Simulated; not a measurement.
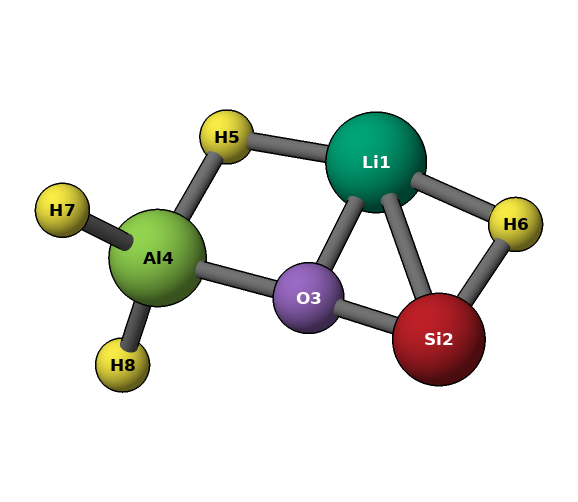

The questions are on Mulliken charges. The geometry was computed by an optimisation with PBE-D4/def2-SVP. No frequency run is at hand to confirm it as a minimum. Method: RKS PBE-D4/def2-SVP.

Give the Mulliken charges atom by atom.

```json
{"atom": "Li1", "value (e)": "0.55"}
{"atom": "Si2", "value (e)": "0.40"}
{"atom": "O3", "value (e)": "−0.59"}
{"atom": "Al4", "value (e)": "0.46"}
{"atom": "H5", "value (e)": "−0.28"}
{"atom": "H6", "value (e)": "−0.21"}
{"atom": "H7", "value (e)": "−0.16"}
{"atom": "H8", "value (e)": "−0.16"}
```

Mulliken values depend strongly on the basis set and can even reverse the polarity of a bond.

Timing: the run behind this (8 atoms in its input) took 46 s (wall time) on 2 threads of Arm Neoverse V1. The host was shared, so the time is rough. The program was a development build.
